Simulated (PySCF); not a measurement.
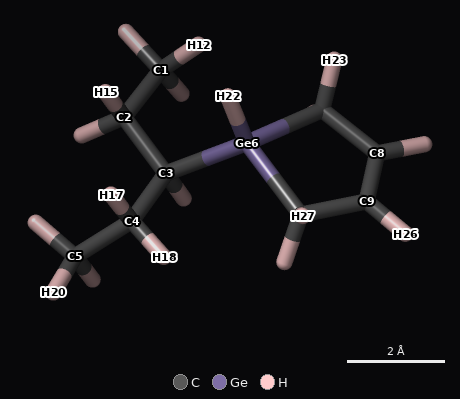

Starting structure of C9H18Ge. The picture is a stick view, seen at a tilt.

The start comes from GFN2-xTB. Its atoms were then displaced at random by about 0.01 Å.

These are results of PySCF, PBE0-D3(BJ)/def2-SVP geometry optimisation, gas phase, not measurements.

```xyz
28

C    -1.4388    2.2952   -0.3705
C    -1.9451    0.9165   -0.0242
C    -0.9486   -0.1596   -0.4056
C    -1.3908   -1.5556   -0.0388
C    -2.6584   -2.0019   -0.8326
Ge    0.8653    0.1471    0.4700
C     2.1150    1.4945   -0.3235
C     3.3509    0.7103   -0.6488
C     3.3729   -0.5938   -0.4109
C     2.1865   -1.3191    0.1482
H    -1.1924    2.3702   -1.4174
H    -0.5840    2.5878    0.2329
H    -2.2704    3.0628   -0.1973
H    -2.8971    0.7343   -0.5368
H    -2.1417    0.8555    1.0516
H    -0.7639   -0.1047   -1.4716
H    -1.6439   -1.5811    1.0324
H    -0.6312   -2.2704   -0.2206
H    -2.4795   -1.9084   -1.8890
H    -2.9142   -3.0283   -0.5995
H    -3.5398   -1.3943   -0.5720
H     0.6847    0.3619    1.9565
H     2.3531    2.3262    0.3345
H     1.7040    1.9527   -1.2399
H     4.1967    1.2250   -1.0553
H     4.2426   -1.1714   -0.6653
H     2.4691   -1.8843    1.0527
H     1.8349   -2.0472   -0.5694
```

Q: What does the optimiser find from here?

A: After 7 geometry steps the energy has fallen by 28.4 kJ/mol. The atom that moves furthest after the best rigid fit is H24 (0.13 Å). By element the largest moves are H 0.13 Å, C 0.08 Å, Ge 0.02 Å. Near-neighbour distances that change, for instance: C3–Ge6 2.037 → 1.975 Å, C4–H18 1.059 → 1.104 Å, C1–H13 1.145 → 1.100 Å, C4–C5 1.561 → 1.524 Å. Bond angles that change, for instance: C3–Ge6–C7 119.1° → 116.1°, H17–C4–H18 108.4° → 105.5°, C4–C3–Ge6 107.2° → 110.0°.

Step by step:

| step | E − E(0), kJ/mol |
| --- | --- |
| 0 | 0.00 |
| 1 | -26.27 |
| 2 | -27.75 |
| 3 | -28.00 |
| 4 | -28.18 |
| 5 | -28.30 |
| 6 | -28.41 |
| 7 | -28.41 |

Final geometry:

```xyz
28

C    -1.4490    2.3477   -0.3395
C    -1.8878    0.9290   -0.0098
C    -0.8790   -0.1595   -0.3830
C    -1.3868   -1.5716   -0.0698
C    -2.6293   -1.9902   -0.8459
Ge    0.8738    0.1334    0.4796
C     2.0455    1.4795   -0.3688
C     3.2905    0.6943   -0.6731
C     3.3476   -0.6205   -0.4118
C     2.1677   -1.3321    0.1889
H    -1.1844    2.4467   -1.4052
H    -0.5676    2.6546    0.2466
H    -2.2489    3.0726   -0.1257
H    -2.8445    0.7284   -0.5225
H    -2.1093    0.8544    1.0706
H    -0.6787   -0.0935   -1.4705
H    -1.5885   -1.6506    1.0143
H    -0.5845   -2.3012   -0.2750
H    -2.4591   -1.9187   -1.9328
H    -2.9046   -3.0320   -0.6202
H    -3.5016   -1.3640   -0.6054
H     0.6528    0.4239    1.9843
H     2.2503    2.3394    0.2906
H     1.5952    1.8944   -1.2870
H     4.1528    1.2043   -1.1194
H     4.2570   -1.1880   -0.6435
H     2.4330   -1.8579    1.1208
H     1.7731   -2.1027   -0.4968
```

The end point in the same view:

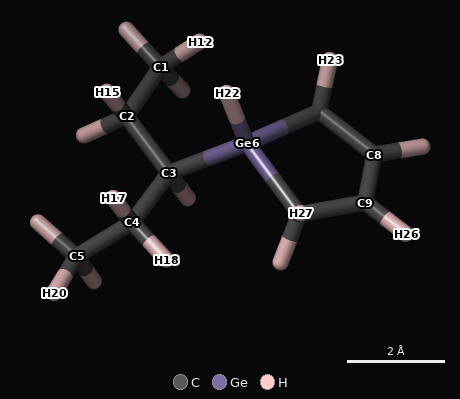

Timing: the PBE0-D3(BJ)/def2-SVP geometry optimisation behind this (28 atoms in its input) took 16 min of wall time on one thread of Intel Xeon at 2.5 GHz, with a peak memory of 1.1 GiB. The host was shared with other jobs, which can slow a run.
